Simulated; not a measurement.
# Hf(0001) / 3 layers Sc(0001) / Hf(0001): conductance against the length of the lead

A convergence study of Hf(0001) / 3 layers Sc(0001) / Hf(0001) over the length of the lead.

Calculated with an electronic-structure code; plane-wave DFT, PBE, PAW files; ballistic transport by layer matching (Landauer), zero bias.

## 1. Set-up

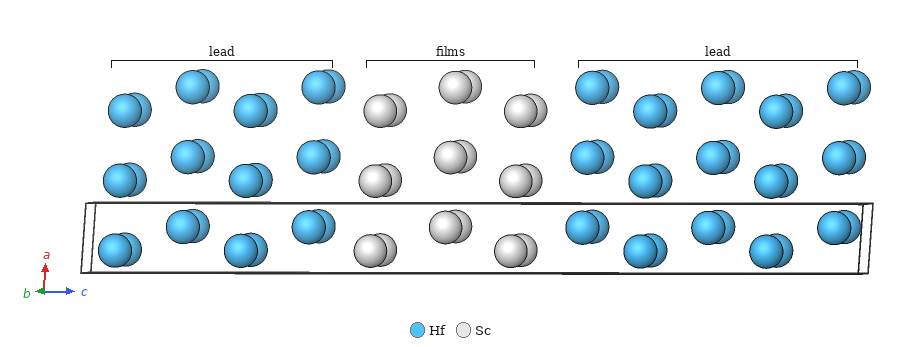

Start, viewed from the side, with the c axis across the page; hafnium blue, scandium white. 3×2×1 cells are drawn.

The cell holds 12 atoms: 9 Hf and 3 Sc. Cell: a = 3.197 Å, b = 3.197 Å, c = 31.226 Å, α = 90.0°, β = 90.0°, γ = 120.0°. It derives from Hf and Sc. Regions: lead, 9 atoms (9 Hf); films, 3 atoms (3 Sc). The structure is stacked along c, and the current runs across the ab planes.

## 2. Rung 3

This rung of a ladder sets the length of the lead to 9 layers. Energies from -0.27 to 0.27 eV in steps of 0.036 eV cover the slope of the Fermi function at 300 K, so the program can form a conductance.

input.yaml

```yaml
crystal:
  lattice:
    - [3.1967, 0.0, 0.0]
    - [-1.59835, 2.7684234083, 0.0]
    - [0.0, 0.0, 31.2260226742]
  atoms:
    - { symbol: Hf, position: [0.3333333333, 0.6666666667, 0.0404934696] }
    - { symbol: Hf, position: [0.6666666667, 0.3333333333, 0.1214804088] }
    - { symbol: Hf, position: [0.3333333333, 0.6666666667, 0.202467348] }
    - { symbol: Hf, position: [0.6666666667, 0.3333333333, 0.2834542872] }
    - { symbol: Sc, position: [0.3333333333, 0.6666666667, 0.3691340147] }
    - { symbol: Sc, position: [0.6666666667, 0.3333333333, 0.4595065304] }
    - { symbol: Sc, position: [0.3333333333, 0.6666666667, 0.5498790461] }
    - { symbol: Hf, position: [0.6666666667, 0.3333333333, 0.6355587736] }
    - { symbol: Hf, position: [0.3333333333, 0.6666666667, 0.7165457128] }
    - { symbol: Hf, position: [0.6666666667, 0.3333333333, 0.797532652] }
    - { symbol: Hf, position: [0.3333333333, 0.6666666667, 0.8785195912] }
    - { symbol: Hf, position: [0.6666666667, 0.3333333333, 0.9595065304] }
kpoints:
  mp_grid: { grid: [11, 11, 1] }
hamiltonian:
  xc: pbe
scf:
  occupations: { method: fermi_dirac, width: 0.1 }
output:
  transmission:
    leads: [[0, 2]]
    kmesh: [18, 18]
    e_range: [-0.27, 0.27]
    de: 0.036
```

Command:

```bash
dft run input.yaml --threads 4 --pin off --max-ram 8192MiB --backend cpu --events-out ev --progress --plain --runs-dir out
```

Numbers of over 12 decimals in the logs are rounded to 6 here.

What it wrote:

```text
Engine: dft, x86_64-unknown-linux-gnu
Pseudopotentials: kind: paw
Pseudopotential: Hf, paw, valence charge 26, recommended cutoff 420 eV (normal), Hf.paw
Pseudopotential: Sc, paw, valence charge 11, recommended cutoff 420 eV (normal), Sc.paw
Functional definition: PBE
  parameter kappa = 0.804
  parameter beta = 0.066725
  exchange = pbe_x(kappa = kappa, mu = beta*pi^2/3)
  correlation = pbe_c(beta = beta)
Crystal: 12 atoms, lattice volume = 276.345 Å³
Basis set: ecut = 420 eV, 5469 PW (Γ)
Bands: 161, of which v1, the nominal top of the filled ones, is band 134 counted from 1 (133 counted from 0)
Symmetry: 12 space group operations
Space group: P-6m2 (ITA 187), of the structure as read, at distance tolerance 6.5e-5 Å
k-points: 16 of 121 (time reversal used)
Non-local potential: Hf, projectors of the file, l = 0: 3, l = 1: 2, l = 2: 2, l = 3: 3
Non-local potential: Sc, projectors of the file, l = 0: 3, l = 1: 2, l = 2: 3, l = 3: 1
PAW form: soft (Blöchl's): semilocal exchange-correlation on the pseudo side does not see the compensation charge
PAW one-centre angular grid: Hf, 590 points (default); XC on 64 Gauss nodes
PAW one-centre angular grid: Sc, 590 points (default); XC on 64 Gauss nodes
Initial density: superposition of atomic densities (neutral atoms: chi_scale 0, normalization atom), corrected by the library's trained network
Initial wavefunctions: pseudopotential atomic-orbital guess
Functional: x = pbe(κ = 0.804, μ = 0.219515), c = pbe(β = 0.066725)
SCF iter   1: F=—  HF=-147901.127183 eV  |F-HF|=—  |Δ(HF+E_count)|=         —  Δρ=2.95e-2  dr2=3.03e2  ethr=1.77e-3  ⟨swp⟩=4.0  Hψ=7288  notcnv=0  defer=2
preconditioner: auto → Kerker (q_TF=auto, 2.713 Å⁻¹)  [metal: Δε(μ)=0.012 eV  Ē_g=17.259 eV  σ=0.100 eV  W_gap=0.03  n_scr=116 (ndim 8)  ℏωp=34.8 eV  f_vac=0.000  D(μ)=15.31/eV (n_scr^D=156)]
SCF iter   2: F=—  HF=-147900.040724 eV  |F-HF|=—  |Δ(HF+E_count)|=    1.09e0  Δρ=1.23e-2  dr2=6.02e1  ethr=1.77e-3  ⟨swp⟩=2.0  Hψ=3244  notcnv=0  defer=17
SCF iter   3: F=—  HF=-147899.818557 eV  |F-HF|=—  |Δ(HF+E_count)|=   2.22e-1  Δρ=5.32e-3  dr2=4.44e-1  ethr=1.77e-3  ⟨swp⟩=2.4  Hψ=3982  notcnv=0  defer=16
SCF iter   4: F=—  HF=-147899.796027 eV  |F-HF|=—  |Δ(HF+E_count)|=   2.25e-2  Δρ=2.67e-3  dr2=7.63e-2  ethr=1.66e-4  ⟨swp⟩=2.1  Hψ=4478  notcnv=0  defer=15
SCF iter   5: F=—  HF=-147899.791558 eV  |F-HF|=—  |Δ(HF+E_count)|=   4.47e-3  Δρ=9.32e-4  dr2=6.67e-2  ethr=2.86e-5  ⟨swp⟩=2.1  Hψ=3980  notcnv=0  defer=15
SCF iter   6: F=—  HF=-147899.789325 eV  |F-HF|=—  |Δ(HF+E_count)|=   2.23e-3  Δρ=4.70e-4  dr2=2.02e-3  ethr=2.50e-5  ⟨swp⟩=1.0  Hψ=2557  notcnv=0  defer=15
SCF iter   7: F=—  HF=-147899.789199 eV  |F-HF|=—  |Δ(HF+E_count)|=   1.27e-4  Δρ=1.51e-4  dr2=1.46e-3  ethr=7.58e-7  ⟨swp⟩=2.2  Hψ=3996  notcnv=0  defer=15
SCF iter   8: F=—  HF=-147899.789149 eV  |F-HF|=—  |Δ(HF+E_count)|=   4.99e-5  Δρ=7.22e-5  dr2=2.42e-4  ethr=5.47e-7  ⟨swp⟩=1.3  Hψ=2648  notcnv=0  defer=15
SCF iter   9: F=—  HF=-147899.789106 eV  |F-HF|=—  |Δ(HF+E_count)|=   4.27e-5  Δρ=3.04e-5  dr2=3.60e-6  ethr=9.05e-8  ⟨swp⟩=2.0  Hψ=3469  notcnv=0  defer=15
SCF iter  10: F=—  HF=-147899.789087 eV  |F-HF|=—  |Δ(HF+E_count)|=   1.87e-5  Δρ=5.84e-6  dr2=1.83e-7  ethr=1.35e-9  ⟨swp⟩=2.1  Hψ=4041  notcnv=0  defer=15
SCF iter  11: F=-147899.789087 eV  HF=-147899.789087 eV  |F-HF|=1.92e-8  |Δ(HF+E_count)|=   2.04e-8  Δρ=2.34e-6  dr2=2.19e-8  ethr=3.75e-11  ⟨swp⟩=7.9  Hψ=7805  notcnv=0
SCF 1 converged in 11 iterations: F = -147899.789087 eV  dr2 = 2.19e-8
  greatest PAW one-centre occupation: 0.998 electrons in one spin orbital (limit 2), on the Hf atom at site 3 (counted from 0), in its partial waves of l = 0
transmission: 157 of 1554 steps passed
transmission: 317 of 1554 steps passed
[...]
transmission: 1554 of 1554 steps passed
SCF converged after 11 iterations
Free energy (F): -147899.789087 eV
Harris-Foulkes:  -147899.789087 eV  (|F-HF|=1.92e-8)
Internal energy: -147899.345485 eV  (E = F + TS)
E sigma→0 (E₀):  -147899.567286 eV
Entropy (-TS):   -0.443603 eV (-36.967 meV/atom)
Fermi energy:    16.936806 eV
--- Per-component energies (eV) ---
  E_band       = -611.819210
  E_kinetic    = 4597.688537
  E_local      = -132679.274586  (includes V_loc(G=0)·N_el)
  E_nonlocal   = -10949.630619
  E_hartree    = 64375.780074
  E_xc         = -3012.961519
  E_vxc        = -2781.748530  (∫ρ·V_xc dr)
  E_paw        = -65216.454201  (= ΣΔE_a)
  E_vpaw       = 12449.553458  (= ΣTr[D̂ρ^β])
  E_aug_tail   = 0.000017  (compensation charges beyond the density's cutoff)
  E_ewald      = -5014.493188
  E_smearing   = -0.443603  (= −TS)
  E_closure    = -0.000000  (closes the sum)
  Σ components = -147899.789087   (vs F -147899.789087, Δ=0.00e0)
--- Band table (eV; the first three rows and the last of 16) ---
  k-point 0: bands = [... 130 lower, 17.7254, 17.7293, 17.9492, 17.9492, 17.9508, 17.9508, 18.0688, 18.0688, ... 23 higher]
  k-point 1: bands = [... 130 lower, 17.5817, 17.6133, 17.6793, 17.7070, 17.7077, 17.8152, 17.9713, 18.1307, ... 23 higher]
  k-point 2: bands = [... 130 lower, 16.8633, 16.9534, 17.1155, 17.3614, 17.5728, 17.6111, 17.6555, 17.8928, ... 23 higher]
  k-point 15: bands = [... 130 lower, 16.3074, 16.3338, 16.4453, 16.6468, 16.7545, 16.8146, 16.8182, 17.0211, ... 23 higher]
--- Transmission ---
  basis      : 85 plane waves across, 42 finite elements along
  points     : 37, standing for a mesh of 18 x 18
  filling    : by the input's occupations and mesh, since the crystals that have channels conduct as metals do. If one of these is a semiconductor, that mesh has misplaced its level
  energies   : 16 from -0.270000 to 0.270000 eV about the Fermi level, 0.036000 eV apart; the leads are filled to 0.000000 eV, and channels, transmission and decay are at 0.018000 eV
  crystal 0  : Hf2, at the sites [0, 2], period 5.0578 Å, over 22.76 Å; its Hamiltonian steps by up to 34.4 meV: too much for a lead, lay more layers or, if its atoms are ordered, name the step of that order
    offset         : up to 0.0000 Å between an atom of the period and one for which it stands
    filled         : 30.6 meV under the level at which it is neutral
    channels       : 6.481481e-1 a spin
    conductance    : 5.6845e14 S/m² at 300 K; may be off by some 0.0 % by where its bands' edges are placed, 12.4 % from the k-mesh, 3.0 % from the distance to neutral
    slowest decay  : 0.0288 /Å at (0.2222, 0.2222)
  junction   : crystal 0 to crystal 0, -0.70 to 25.47 Å
    transmission   : 2.981014e-1 a spin
    conductance    : 2.6184e14 S/m² at 300 K (3.0031e14 on every other point, 2.6269e14 on every other energy)
    error estimate : 0.3 % from the energy spacing and 0.1 % from band edges of the leads and from resonances (wavevectors taken as independent; lower de), 19.8 % from the k-mesh, 22.9 % from the steps of its leads' Hamiltonians or their offsets (lay more layers), 1.9 % from the distance to neutral
    resistance     : 2.0606e-3 Ω µm² beyond half of each lead's own
```

The job ended after 42 s (4 threads of Intel Xeon Platinum 8488C (Sapphire Rapids), shared host; peak memory 1.5 GiB).

In the SCF lines HF is the Harris–Foulkes energy and dr2 the Hartree energy of the density residual, in eV; the loop may stop once dr2 is under the threshold and the program's other checks hold. Hψ counts applications of the Hamiltonian.

This step gave:

* free energy: -147899.7891 eV
* energy at zero smearing: -147899.5673 eV
* Fermi energy: 16.94 eV
* cell area: 8.850 Å²
* step of the lead's potential: 34.4 meV
* ballistic conductance of the lead: 5.68e14 S/m²
* estimated errors of the lead's conductance: 0, 12.4, 3 % (band edges, k-mesh, distance from neutral)
* lead conductance per cell: 0.6493 G₀
* conductance of the junction: 2.62e14 S/m²
* junction conductance per cell: 0.2991 G₀
* estimated errors of the junction's conductance: 0.3, 0.1, 19.8, 22.9, 1.9 % (energy step, band edges, k-mesh, leads' steps, distance from neutral)
* area resistance that the stack adds (contact term taken off, spin by spin): 2.061 fΩ m²

Per spin. Transmission, zone mean against energy, zero at the Fermi level:

```
energy (eV)  transmission, zone mean
     -0.270                    0.190
     -0.234                    0.212
     -0.198                    0.265
     -0.162                    0.296
     -0.126                    0.307
     -0.090                    0.306
     -0.054                    0.292
     -0.018                    0.289
      0.018                    0.298
      0.054                    0.311
      0.090                    0.323
      0.126                    0.333
      0.162                    0.340
      0.198                    0.321
      0.234                    0.341
      0.270                    0.339
```

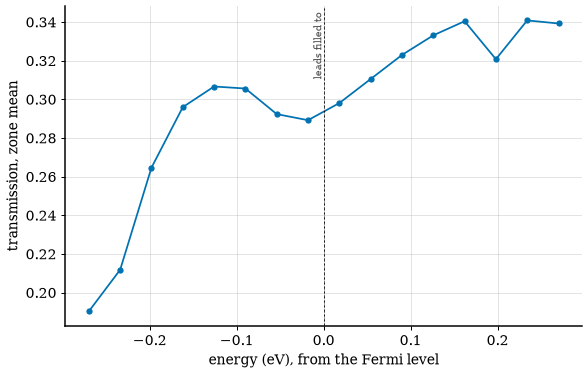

Transmission, zone mean against energy.

Per spin. The open channels, zone mean, lead by energy, zero at the Fermi level:

```
energy (eV)  open channels, zone mean, lead
     -0.270                           0.444
     -0.234                           0.537
     -0.198                           0.611
     -0.162                           0.660
     -0.126                           0.698
     -0.090                           0.660
     -0.054                           0.586
     -0.018                           0.667
      0.018                           0.648
      0.054                           0.685
      0.090                           0.685
      0.126                           0.759
      0.162                           0.870
      0.198                           0.815
      0.234                           0.926
      0.270                               1
```

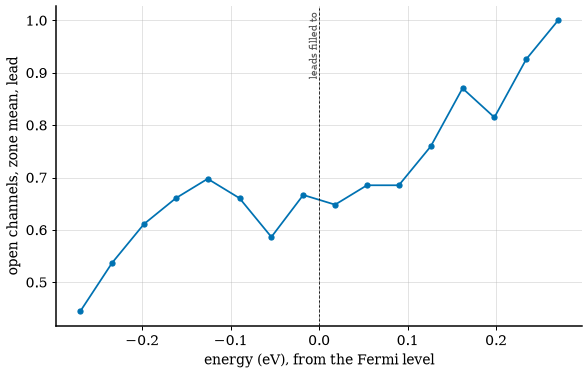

Open channels, zone mean, lead, plotted against energy.

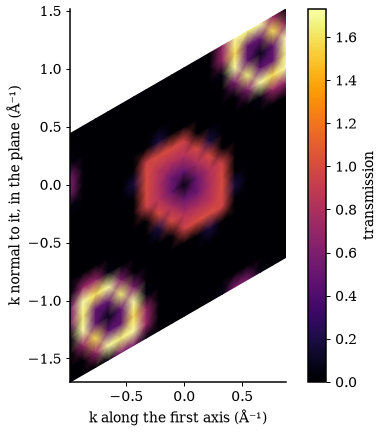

Transmission over k1 and k2. At -0.0180 eV from the Fermi level (the log's summary may quote the solved energy on the other side of it).

The lead's potential steps by 34 meV from period to period, which the log calls too much for a lead. The program estimates the junction's conductance to 20 % from the k-mesh, 1.9 % from the leads' distance from neutral and 23 % from their steps; more lead layers would test the latter.

By hand: 1/G − 1/G_lead = 1/0.2618 − 1/0.5685 = 2.06 fΩ m² with G in 10¹⁵ S/m².

## 3. Rung 4

This rung of a ladder sets the length of the lead to 13 layers.

System of this step: Hf(0001) / 3 layers Sc(0001) / Hf(0001). The cell holds 16 atoms: 13 Hf and 3 Sc. Its edges and angles: a = 3.197 Å, b = 3.197 Å, c = 41.342 Å, α = 90.0°, β = 90.0°, γ = 120.0°. It derives from Hf and Sc. Regions: lead, 13 atoms (13 Hf); films, 3 atoms (3 Sc). The structure is stacked along c, and the current runs across the ab planes.

input.yaml

```yaml
crystal:
  lattice:
    - [3.1967, 0.0, 0.0]
    - [-1.59835, 2.7684234083, 0.0]
    - [0.0, 0.0, 41.3416226742]
  atoms:
    - { symbol: Hf, position: [0.3333333333, 0.6666666667, 0.0305853984] }
    - { symbol: Hf, position: [0.6666666667, 0.3333333333, 0.0917561952] }
    - { symbol: Hf, position: [0.3333333333, 0.6666666667, 0.152926992] }
    - { symbol: Hf, position: [0.6666666667, 0.3333333333, 0.2140977888] }
    - { symbol: Hf, position: [0.3333333333, 0.6666666667, 0.2752685856] }
    - { symbol: Hf, position: [0.6666666667, 0.3333333333, 0.3364393824] }
    - { symbol: Sc, position: [0.3333333333, 0.6666666667, 0.4011547211] }
    - { symbol: Sc, position: [0.6666666667, 0.3333333333, 0.4694146016] }
    - { symbol: Sc, position: [0.3333333333, 0.6666666667, 0.5376744821] }
    - { symbol: Hf, position: [0.6666666667, 0.3333333333, 0.6023898208] }
    - { symbol: Hf, position: [0.3333333333, 0.6666666667, 0.6635606176] }
    - { symbol: Hf, position: [0.6666666667, 0.3333333333, 0.7247314144] }
    - { symbol: Hf, position: [0.3333333333, 0.6666666667, 0.7859022112] }
    - { symbol: Hf, position: [0.6666666667, 0.3333333333, 0.847073008] }
    - { symbol: Hf, position: [0.3333333333, 0.6666666667, 0.9082438048] }
    - { symbol: Hf, position: [0.6666666667, 0.3333333333, 0.9694146016] }
kpoints:
  mp_grid: { grid: [11, 11, 1] }
hamiltonian:
  xc: pbe
scf:
  occupations: { method: fermi_dirac, width: 0.1 }
output:
  transmission:
    leads: [[0, 2]]
    kmesh: [18, 18]
    e_range: [-0.27, 0.27]
    de: 0.036
```

What it wrote:

```text
[...]
Crystal: 16 atoms, lattice volume = 365.866 Å³
Basis set: ecut = 420 eV, 7255 PW (Γ)
Bands: 223, of which v1, the nominal top of the filled ones, is band 186 counted from 1 (185 counted from 0)
Symmetry: 12 space group operations
[...]
k-points: 16 of 121 (time reversal used)
[...]
--- Transmission ---
  basis      : 85 plane waves across, 54 finite elements along
  points     : 37, standing for a mesh of 18 x 18
[...]
filled         : 25.0 meV under the level at which it is neutral
    channels       : 6.481481e-1 a spin
[...]
slowest decay  : 0.0158 /Å at (0.2222, 0.2222)
  junction   : crystal 0 to crystal 0, -0.70 to 35.59 Å
    transmission   : 2.980064e-1 a spin
[...]
resistance     : 2.0823e-3 Ω µm² beyond half of each lead's own
[key lines of the parts left out:]
SCF converged after 12 iterations
Free energy (F): -210785.289682 eV
Fermi energy:    17.657197 eV
```

Run time: 68 s. Hardware: 4 threads; peak memory 2.3 GiB.

This step gave:

```
free energy                                                                : -210785.2897 eV
energy at zero smearing                                                    : -210785.0123 eV
Fermi energy                                                               : 17.66 eV
step of the lead's potential                                               : 4.2 meV
ballistic conductance of the lead                                          : 5.71e14 S/m²
estimated errors of the lead's conductance                                 : 0, 12.4, 2.5 % (band edges, k-mesh, distance from neutral)
lead conductance per cell                                                  : 0.6524 G₀
conductance of the junction                                                : 2.61e14 S/m²
junction conductance per cell                                              : 0.2980 G₀
estimated errors of the junction's conductance                             : 0.4, 0.6, 19.8, 2.7, 1.6 % (energy step, band edges, k-mesh, leads' steps, distance from neutral)
area resistance that the stack adds (contact term taken off, spin by spin) : 2.082 fΩ m²
```

The conductance of the junction is 2.6e14 S/m², 0.35 % under the 2.6e14 S/m² of the last finished run, within the error estimates, leads' steps apart, of 20 and 20 %.

[end of part 1 of 2]

[Logs are printed without paths, hosts, clocks, repeated set-up lines and the standing remarks that a program may print on its own settings, such as how far it seeks lower states.]

[Hosts, paths, dates, database ids (printed as entryN), source tags and the programs' standing remarks are cut or masked in the printed files.]
